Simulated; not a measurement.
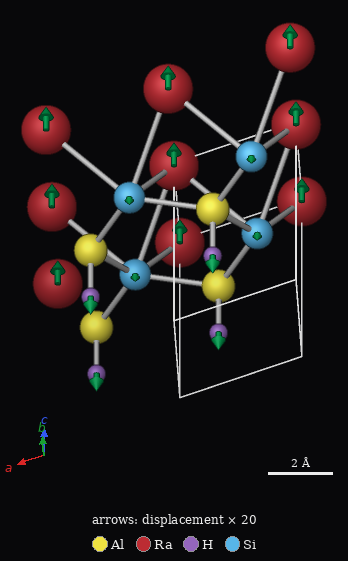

This is a relaxation of solid RaAlSiH (built on the BaAlSiH-type type) (coarse preliminary run). The starting structure is drawn; green arrows show the displacements (the part carried along by the change of the cell is left out), magnified 20 times.

A ball-and-stick model of the cell of the calculation, repeated 2 × 2 × 1 with one cell outlined, seen from a free direction.

Case: volume 26.296 Å^3/atom.

These are results of DFT PBE, scalar-relativistic, plane waves, PAW, not measurements. (plane-wave cutoff 600 eV; k-point mesh 4 × 4 × 4; occupations gaussian; smearing width 0.05 eV; no spin polarisation; cell relaxed at fixed volume; force threshold 0.04 eV/Å; at most 40 steps)

**What happened in the run?**

The largest move relative to the cell is that of the Ra atom, 0.044 Å along +c. By element the largest moves are Ra 0.044 Å, H 0.033 Å, Si 0.014 Å, Al 0.003 Å. The drawn cell changes at constant volume: a = b 4.548 → 4.563 Å (+0.3 %), c 5.873 → 5.834 Å (−0.7 %). Some distances before and after: Ra–Si 4.206 → 4.150 Å, Ra–Si 3.686 → 3.721 Å, Al–H 1.734 → 1.759 Å, H–Ra 2.829 → 2.807 Å. Bond angles that change, for instance: H–Ra–Si 157.3° → 155.3°. The space group stays P3m1 (No. 156). The energy falls by 1.0 meV per atom in 2 accepted moves (4 points after the start). Largest force component: 0.14 eV/Å at the start, 0.0016 eV/Å at the end. Pressure: −4.96 GPa at the start and −5.16 GPa at the end. The line search rejected the trial step at point 2 of the run. At 1 point the geometry stayed and the basis and grid were re-selected for the new cell (energy shift of less than 0.05 meV per atom at most each time). The run took 11 s on 2 threads of Arm Neoverse V2, with other jobs on the host, peak memory 0.54 GiB.
